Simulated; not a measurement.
The same kind of calculation was made for two systems.

**A.** 1T-TiO2 monolayer.

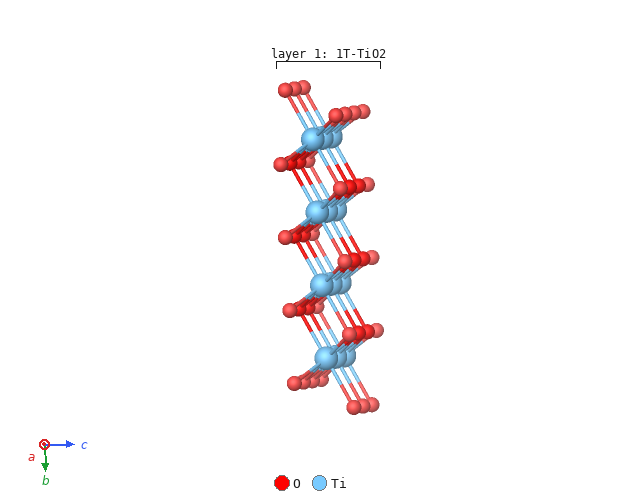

The structure (oxygen red, titanium blue). 2×3×1 cells are drawn. Some periodic images of atoms are drawn too.

The cell holds 3 atoms: 2 O and 1 Ti. Cell: a = 2.977 Å, b = 2.977 Å, c = 19.938 Å, α = 90.0°, β = 90.0°, γ = 120.0°. Vacuum lies along c.

```xyz
3
Lattice="2.9775 0.0000 0.0000 -1.4887 2.5786 0.0000 0.0000 0.0000 19.9376" Properties=species:S:1:pos:R:3
O     1.4887    0.8595    9.0000
Ti    0.0000    0.0000    9.9688
O     0.0000    1.7190   10.9376
```

Computed with an electronic-structure code: plane-wave DFT, PBE-D3(BJ), built-in PAW. Run with cutoff 420 eV, 18×18×1 k-mesh, smearing width 0.02585 eV, 1 layers, stack 1T-TiO2 monolayer, field -0.1 V/Å. Semilocal functionals give gaps that are too small, and excitons are not included.

**B.** Sb2Se3 quintuple layer monolayer.

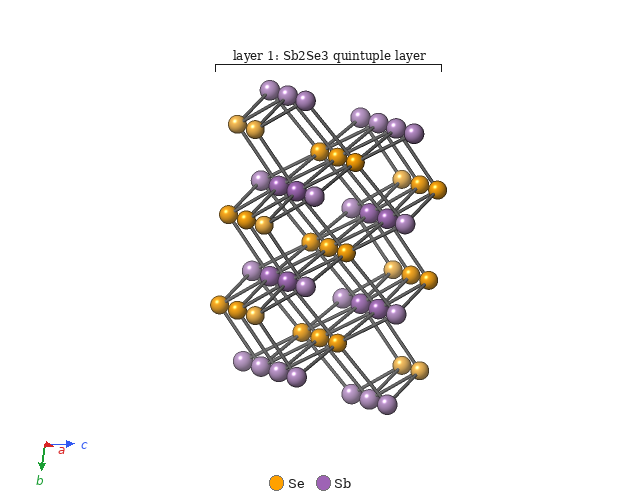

The structure (selenium orange, antimony purple). 2×2×1 cells are drawn.

The cell holds 5 atoms: 3 Se and 2 Sb. Cell: a = 4.007 Å, b = 4.007 Å, c = 24.892 Å, α = 90.0°, β = 90.0°, γ = 120.0°. Vacuum lies along c.

```xyz
5
Lattice="4.0074 0.0000 0.0000 -2.0037 3.4705 0.0000 0.0000 0.0000 24.8920" Properties=species:S:1:pos:R:3
Se    0.0000    2.3137    9.0000
Sb    2.0037    1.1568   10.5647
Se    0.0000    0.0000   12.4460
Sb    0.0000    2.3137   14.3272
Se    2.0037    1.1568   15.8920
```

Level of theory: plane-wave DFT, PBE-D3(BJ), built-in PAW. Run with cutoff 420 eV, 12×12×1 k-mesh, smearing width 0.02585 eV, 1 layers, stack Sb2Se3 quintuple layer monolayer, field 0.1 V/Å. Spin-orbit coupling is left out, which matters for the bands of elements this heavy.

**Figure 1.**

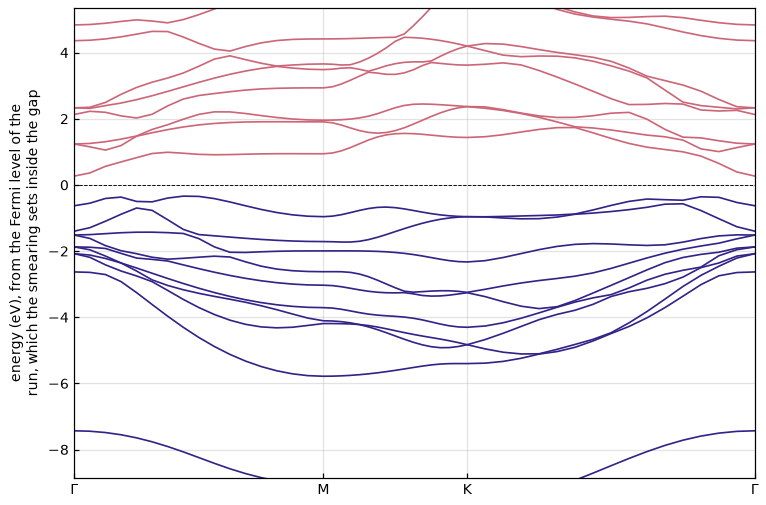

**Figure 2.**

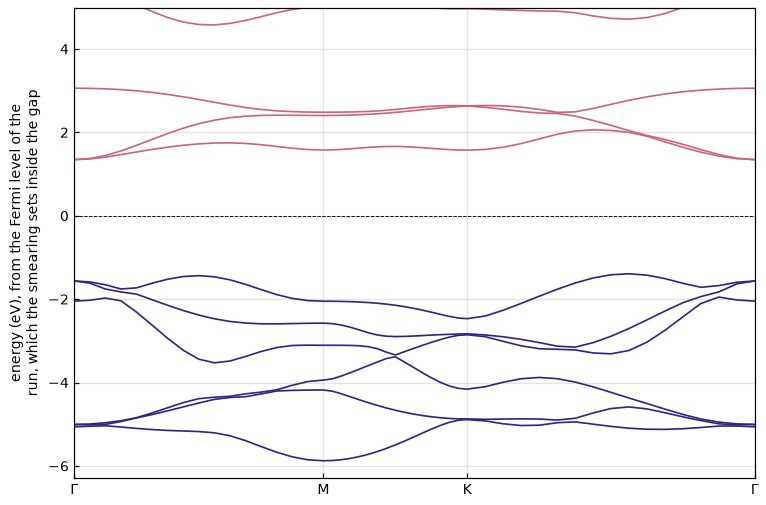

**Question.** Both figures show the electronic bands. Which belongs to which system?

The gap on the path is the lowest of the two in figure 1. A larger difference of electronegativity makes bonds more ionic and tends to widen the gap: it is 1.9 in A and 0.5 in B. Figure 1 is B, Sb2Se3 quintuple layer monolayer. The path shows an indirect gap of 0.61 eV (valence top between Γ and M, conduction bottom at Γ). The least direct gap is 0.90 eV. Figure 2 is A, 1T-TiO2 monolayer. The path shows an indirect gap of 2.74 eV (valence top between K and Γ, conduction bottom at Γ). The least direct gap is 2.91 eV.

Measured cost of this study's runs, whether or not they are used above (PBE-D3(BJ), cutoff 420 eV), all on 2 threads of Arm Neoverse V2, shared host:

| run | formula | atoms | k-mesh | runs | wall time |
| --- | --- | --- | --- | --- | --- |
| cell relaxation | Sb2Se3 | 5 | 12×12×1 | 1 | 87 s |
| SCF, bands and DOS | Sb2Se3 | 5 | 12×12×1 | 1 | 34 s |
| SCF and bands | Sb2Se3 | 5 | 12×12×1 | 2 | 37 s each |
| cell relaxation | TiO2 | 3 | 12×12×1 | 1 | 16 s |
| SCF, bands and DOS | TiO2 | 3 | 18×18×1 | 1 | 8.5 s |
| SCF and bands | TiO2 | 3 | 18×18×1 | 2 | 10 s each |

[Logs are printed without paths, hosts, clocks, repeated set-up lines and the standing remarks that a program may print on its own settings, such as how far it seeks lower states.]

[Hosts, paths, dates, database ids (printed as entryN), source tags and the programs' standing remarks are cut or masked in the printed files.]

[Maps of the electrostatic potential energy from the program leave out the sawtooth potential of an applied field or a dipole correction, so their vacuum need not be flat; planar profiles and work functions include it.]
